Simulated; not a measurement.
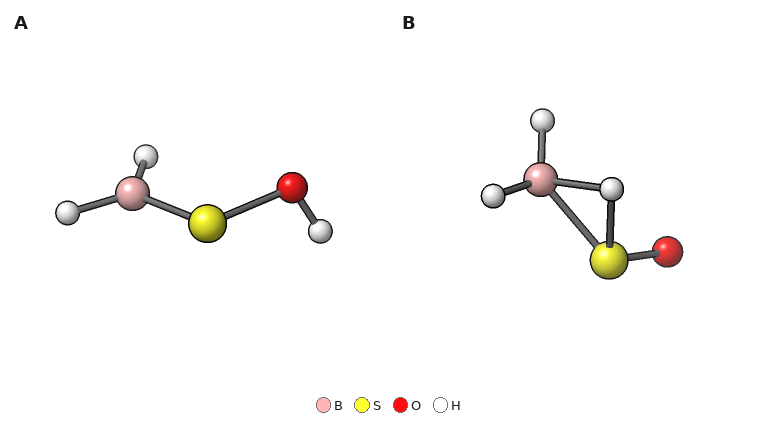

2 stationary structures of one formula. Geometries: PBE0-D4/def2-TZVP. Electronic energies: RHF-CCSD(T) (frozen core)/def2-TZVPP, without zero-point energy. No frequency run is at hand to confirm each as a minimum.

Question: Which is lowest in energy, and by how much?

Answer: A is lowest (C1); B lies 37.2 kcal/mol above it (C1).

Cost: of two timed runs behind this (CCSD(T)/def2-TZVPP; inputs of 6 atoms), the shorter needed 12 s of wall time and the longer 13 s, on 2 threads of Arm Neoverse V2. The hosts were shared, and the program was a development build.
